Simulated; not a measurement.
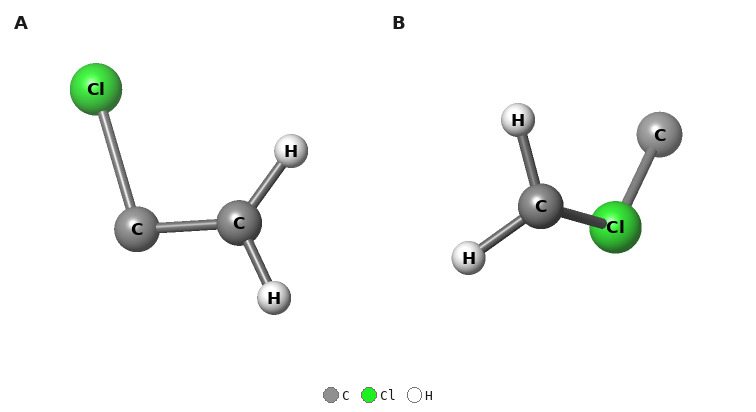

2 stationary structures of one formula. The species has charge −1 and is a spin singlet. Geometries: PBE0-D4/def2-TZVPD. Electronic energies: PBE-D4/def2-TZVPPD, without zero-point energy. No frequency run is at hand to confirm each as a minimum.

Which is lowest in energy, and by how much?

A is lowest (Cs); B lies 128.0 kcal/mol above it (C1).

Give E(B) − E(A) in kcal/mol at these levels too: ωB97M-V/def2-TZVPPD; r2SCAN-D4/def2-TZVPPD; PBE0-D4/def2-TZVPPD; RHF-CCSD(T) (frozen core)/def2-TZVPPD; B3LYP-D4/def2-TZVPPD; PBE-D4/def2-TZVPPD; PBE0-D4/def2-TZVPD.

```
                                level  E(B) − E(A) (kcal/mol)
                  ωB97M-V/def2-TZVPPD                  +140.7
                r2SCAN-D4/def2-TZVPPD                  +133.6
                  PBE0-D4/def2-TZVPPD                  +136.5
RHF-CCSD(T) (frozen core)/def2-TZVPPD                  +138.7
                 B3LYP-D4/def2-TZVPPD                  +136.8
                   PBE-D4/def2-TZVPPD                  +128.0
                   PBE0-D4/def2-TZVPD                  +136.7
```

Run times: 14 timed runs behind this (inputs of 5 atoms) needed 1.1 to 19 s of wall time each (median 2.3 s), on 2 threads of Arm Neoverse V2. Of these: PBE-D4/def2-TZVPPD (2 runs), 1.1 s each; PBE0-D4/def2-TZVPD, 19 s. The times give a sense of scale, and aren't a controlled comparison. The hosts were shared, so the times are rough. The program was a development build.
